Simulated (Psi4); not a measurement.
## C$_{2}$H$_{4}$SSi: single-point calculation

The run: single-point calculation of C$_{2}$H$_{4}$SSi, SMILES [SiH3]C#CS. Method and program: PBE0/6-311+G**, RKS (Psi4 1.11).

The geometry comes from this level: PBE0-D4/def2-TZVP.

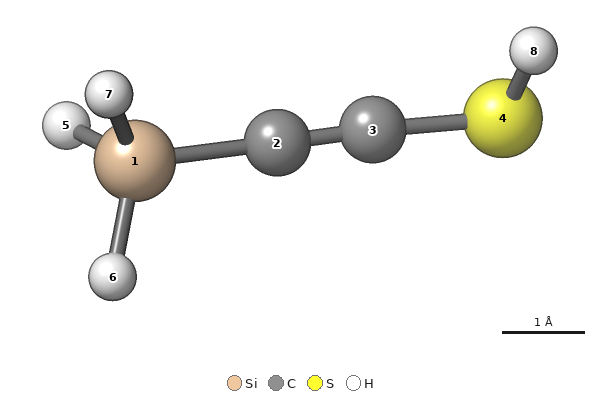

*The structure (ball-and-stick view, seen at a tilt; atoms are numbered from 1 in the order of the input).*

Bond lengths as drawn: C–C 1.21 Å, C–S 1.68 Å, C–Si 1.82 Å, H–S 1.35 Å and H–Si 1.48 Å.

**The input (calc.py)**
```python
import psi4

psi4.set_memory(1600000000)
psi4.set_num_threads(1)
psi4.core.set_output_file('c2h4ssi.out', False)

geom = psi4.geometry("""
0 1
Si    -0.315300     1.472200    -0.615100
C     -0.112800    -0.194000     0.079300
C      0.040500    -1.305700     0.541200
S      0.116100    -2.848300     1.189600
H     -1.151000     1.412300    -1.840200
H     -0.967800     2.361000     0.378600
H      1.025200     2.010600    -0.955600
H      1.457300    -2.965300     1.166400
units angstrom
symmetry c1
""")

psi4.set_options(dict(basis='6-311+G**', scf_type='df', scf_initial_accelerator='ediis'))

E, wfn = psi4.energy("pbe0", molecule=geom, return_wfn=True)
print('E =', round(E, 9))
```

Launch command:
```bash
python calc.py
```

**Output**
```
=> Loading Basis Set <=

    Name: 6-311+G**
    Role: ORBITAL
    Keyword: BASIS

         ---------------------------------------------------------
                                   SCF
                              RKS Reference
                        1 Threads,   1525 MiB Core
         ---------------------------------------------------------

  ==> Geometry <==

    Molecular point group: c1
    Full point group: C1

    Geometry (in Angstrom), charge = 0, multiplicity = 1:

       Center              X                  Y                   Z               Mass
    ------------   -----------------  -----------------  -----------------  -----------------
         SI          -0.251533206221     2.211390080553    -0.922109426781    27.976926534650
         C           -0.049033206221     0.545190080553    -0.227709426781    12.000000000000
         C            0.104266793779    -0.566509919447     0.234190573219    12.000000000000
         S            0.179866793779    -2.109109919447     0.882590573219    31.972071174400
         H           -1.087233206221     2.151490080553    -2.147209426781     1.007825032230
         H           -0.904033206221     3.100190080553     0.071590573219     1.007825032230
         H            1.088966793779     2.749790080553    -1.262609426781     1.007825032230
         H            1.521066793779    -2.226109919447     0.859390573219     1.007825032230

  Running in c1 symmetry.

  Rotational constants: A =      2.20025  B =      0.04505  C =      0.04484 [cm^-1]
  Rotational constants: A =  65961.69912  B =   1350.58382  C =   1344.26387 [MHz]
  Nuclear repulsion =  164.721086815611926

  Charge       = 0
  Multiplicity = 1
  Electrons    = 46
  Nalpha       = 23
  Nbeta        = 23

  ==> Algorithm <==

  SCF Algorithm Type is DF.
  DIIS enabled.
  MOM disabled.
  Fractional occupation disabled.
  Guess Type is SAD.
  Energy threshold   = 1.00e-06
  Density threshold  = 1.00e-06
  Integral threshold = 1.00e-12

  ==> Primary Basis <==

  Basis Set: 6-311+G**
    Blend: 6-311+G**
    Number of shells: 64
    Number of basis functions: 128
    Number of Cartesian functions: 132
    Spherical Harmonics?: true
    Max angular momentum: 2

  ==> DFT Potential <==

   => LibXC <=

    Version 7.1.2

   => Composite Functional: PBE0 <=

    PBE0 Hyb-GGA Exchange-Correlation Functional

    Deriv               =              1
    GGA                 =           TRUE
    Meta                =          FALSE

    Exchange Hybrid     =           TRUE
    MP2 Hybrid          =          FALSE

   => Exchange Functionals <=

    0.7500   Perdew, Burke & Ernzerhof

   => Exact (HF) Exchange <=

    0.2500               HF

   => Correlation Functionals <=

    1.0000   Perdew, Burke & Ernzerhof

   => LibXC Density Thresholds  <==

    XC_HYB_GGA_XC_PBEH:  1.00E-15

   => Molecular Quadrature <=

    Radial Scheme          =       TREUTLER
    Pruning Scheme         =           NONE
    Nuclear Scheme         =       TREUTLER

    Blocking Scheme        =         OCTREE
    BS radius alpha        =              1
    Pruning alpha          =              1
    Radial Points          =             75
    Spherical Points       =            302
    Total Points           =         174716
    Total Blocks           =           1365
    Max Points             =            256
    Max Functions          =            116
    Weights Tolerance      =       1.00E-15

   => Loading Basis Set <=

    Name: (6-311+G** AUX)
    Role: JKFIT
    Keyword: DF_BASIS_SCF

  ==> Integral Setup <==

  DFHelper Memory: AOs need 0.076 GiB; user supplied 0.666 GiB.
  SCF_SUBTYPE=INCORE selected. In-core MEM_DF algorithm will be used.
  Using in-core AOs.

  ==> MemDFJK: Density-Fitted J/K Matrices <==

    J tasked:                   Yes
    K tasked:                   Yes
    wK tasked:                   No
    Memory [MiB]:               681
    Algorithm:                 Core
    Schwarz Cutoff:           1E-12
    Mask sparsity (%):       8.4717
    Fitting Condition:        1E-10

   => Auxiliary Basis Set <=

  Basis Set: (6-311+G** AUX)
    Blend: HEAVY-AUG-CC-PVTZ-JKFIT
    Number of shells: 184
    Number of basis functions: 620
    Number of Cartesian functions: 762
    Spherical Harmonics?: true
    Max angular momentum: 4

  Cached 100.0% of DFT collocation blocks in 0.452 [GiB].

  Minimum eigenvalue in the overlap matrix is 2.1613826220E-06.
  Reciprocal condition number of the overlap matrix is 2.8738219212E-07.
    Using symmetric orthogonalization.

  ==> Pre-Iterations <==

  SCF Guess: Superposition of Atomic Densities via on-the-fly atomic UHF (no occupation information).

   -------------------------
    Irrep   Nso     Nmo
   -------------------------
     A        128     128
   -------------------------
    Total     128     128
   -------------------------

  ==> Iterations <==

                           Total Energy        Delta E     RMS |[F,P]|

   @DF-RKS iter SAD:  -765.37455286757631   -7.65375e+02   0.00000e+00
   @DF-RKS iter   1:  -765.53734829024404   -1.62795e-01   6.68064e-03 DIIS/EDIIS
   @DF-RKS iter   2:  -764.82360901364734    7.13739e-01   9.69291e-03 DIIS/EDIIS
   @DF-RKS iter   3:  -765.87462761186509   -1.05102e+00   1.78593e-03 DIIS/EDIIS
   @DF-RKS iter   4:  -765.88123427035634   -6.60666e-03   1.56904e-03 DIIS/EDIIS
   @DF-RKS iter   5:  -765.89936942778706   -1.81352e-02   5.22465e-04 DIIS/EDIIS
   @DF-RKS iter   6:  -765.90144258516023   -2.07316e-03   5.39647e-05 DIIS
   @DF-RKS iter   7:  -765.90146838721262   -2.58021e-05   1.33590e-05 DIIS
   @DF-RKS iter   8:  -765.90146996918679   -1.58197e-06   2.51482e-06 DIIS
   @DF-RKS iter   9:  -765.90147003690288   -6.77161e-08   3.96095e-07 DIIS
  Energy and wave function converged.

  ==> Post-Iterations <==

   Electrons on quadrature grid:
      Ntotal   =   46.0000019895 ; deviation = 1.990e-06

    Orbital Energies [Eh]
    ---------------------

    Doubly Occupied:

       1A    -89.065545     2A    -66.248480     3A    -10.260669
       4A    -10.222036     5A     -8.049842     6A     -5.987567
       7A     -5.983661     8A     -5.977569     9A     -5.336698
      10A     -3.671350    11A     -3.670272    12A     -3.670159
      13A     -0.850248    14A     -0.752986    15A     -0.591838
      16A     -0.524949    17A     -0.433192    18A     -0.412029
      19A     -0.381344    20A     -0.373804    21A     -0.355764
      22A     -0.301025    23A     -0.258139

    Virtual:

      24A     -0.028974    25A     -0.003827    26A      0.003601
      27A      0.011448    28A      0.024095    29A      0.026653
      30A      0.042346    31A      0.044186    32A      0.058404
      33A      0.063947    34A      0.075547    35A      0.095539
      36A      0.097627    37A      0.097969    38A      0.115504
      39A      0.119047    40A      0.122494    41A      0.139115
      42A      0.158109    43A      0.185054    44A      0.186375
      45A      0.191063    46A      0.229062    47A      0.254351
      48A      0.274635    49A      0.276661    50A      0.305744
      51A      0.324707    52A      0.335583    53A      0.343015
      54A      0.372741    55A      0.385287    56A      0.403258
      57A      0.457576    58A      0.534213    59A      0.546856
      60A      0.582258    61A      0.587811    62A      0.601403
      63A      0.646833    64A      0.667532    65A      0.669655
      66A      0.682541    67A      0.714385    68A      0.760158
      69A      0.827242    70A      0.845200    71A      0.847327
      72A      0.864335    73A      0.878446    74A      0.883326
      75A      0.956026    76A      1.018880    77A      1.151263
      78A      1.161296    79A      1.169691    80A      1.225854
      81A      1.230756    82A      1.249165    83A      1.280813
      84A      1.300719    85A      1.314838    86A      1.366942
      87A      1.435044    88A      1.484180    89A      1.525019
      90A      1.547843    91A      1.560297    92A      1.599114
      93A      1.637690    94A      1.641917    95A      1.666579
      96A      1.707155    97A      1.712104    98A      1.919221
      99A      2.010031   100A      2.100192   101A      2.122268
     102A      2.123557   103A      2.194309   104A      2.226772
     105A      2.304078   106A      2.581791   107A      2.627979
     108A      2.632330   109A      2.768738   110A      2.773659
     111A      2.777699   112A      2.805534   113A      3.017356
     114A      3.023240   115A      3.335673   116A      3.433490
     117A      5.796825   118A      8.004785   119A     11.497457
     120A     11.498324   121A     11.585151   122A     17.355078
     123A     17.398716   124A     17.654400   125A     23.387010
     126A     24.863545   127A    141.453606   128A    189.375594

    Final Occupation by Irrep:
              A
    DOCC [    23 ]
    NA   [    23 ]
    NB   [    23 ]

  @DF-RKS Final Energy:  -765.90147003690288

   => Energetics <=

    Nuclear Repulsion Energy =            164.7210868156119261
    One-Electron Energy =               -1383.0947323122800299
    Two-Electron Energy =                 496.7384062423561772
    DFT Exchange-Correlation Energy =     -44.2662307825909522
    Empirical Dispersion Energy =           0.0000000000000000
    VV10 Nonlocal Energy =                  0.0000000000000000
    Total Energy =                       -765.9014700369028787

Computation Completed

Properties will be evaluated at   0.000000,   0.000000,   0.000000 [a0]

Properties computed using the SCF density matrix

 Multipole Moments:

 ------------------------------------------------------------------------------------
     Multipole            Electronic (a.u.)      Nuclear  (a.u.)        Total (a.u.)
 ------------------------------------------------------------------------------------

 L = 1.  Multiply by 2.5417464519 to convert [e a0] to [Debye]
 Dipole X            :         -0.1653861            0.5793381            0.4139520
 Dipole Y            :         -5.5871362            5.4067780           -0.1803582
 Dipole Z            :          2.3741333           -2.3206472            0.0534860
 Magnitude           :                                                    0.4546934

 ------------------------------------------------------------------------------------

	total time  =          6 seconds =       0.10 minutes
```

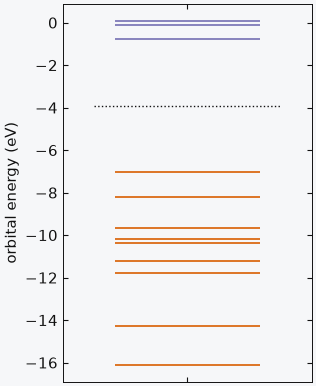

*Orbital energies near the frontier; the dotted line parts filled from empty levels, and levels within 0.02 eV of each other stand side by side.*

Highest filled −7.02 eV, lowest empty −0.79 eV, 6.23 eV apart.

**Summary**

| quantity | value |
| --- | --- |
| outcome | converged |
| total energy | −765.901470 hartree |
| basis functions | 128 |
| HOMO | −7.02 eV |
| LUMO | −0.79 eV |
| dipole moment | 1.16 D |
| hardware | 1 thread of Intel Xeon (Sapphire Rapids), 16 GiB of memory available, shared host |
| wall time | 7.5 s |
| peak memory | 0.75 GiB |
